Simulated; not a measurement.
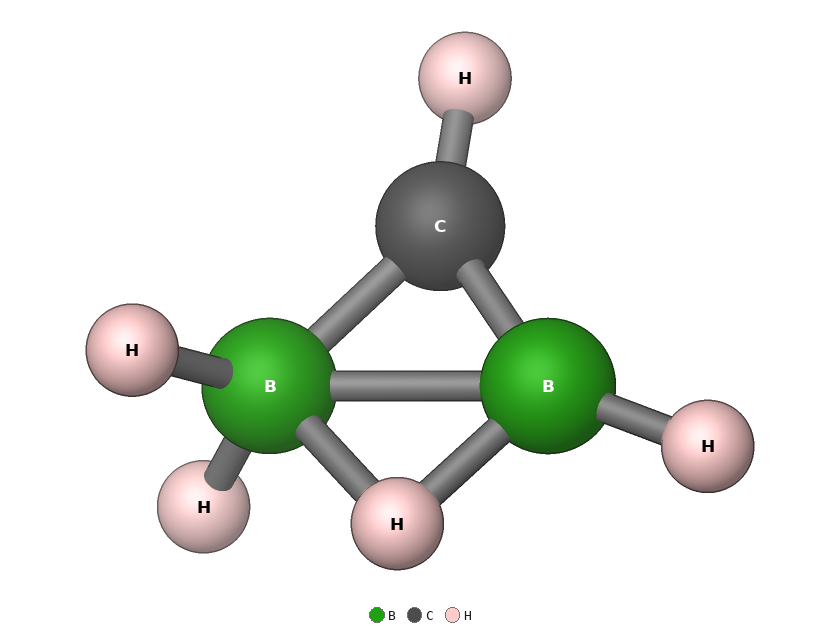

The species is neutral and a spin doublet. The geometry was computed by an optimisation with PBE-D4/def2-SVP. No frequency run is at hand to confirm it as a minimum. Method: UKS PBE-D4/def2-SVP.

Question: Estimate the dispersion correction.

Answer: −9.9 kJ/mol.

Question: Estimate the dipole moment.

Answer: 0.73 D.

Question: Estimate the ⟨S²⟩ of the determinant.

Answer: 0.753.

The run behind this (8 atoms in its input) took 14 s of wall time on 2 threads of Arm Neoverse V2. The host was shared, so the time is rough. The program was a development build.
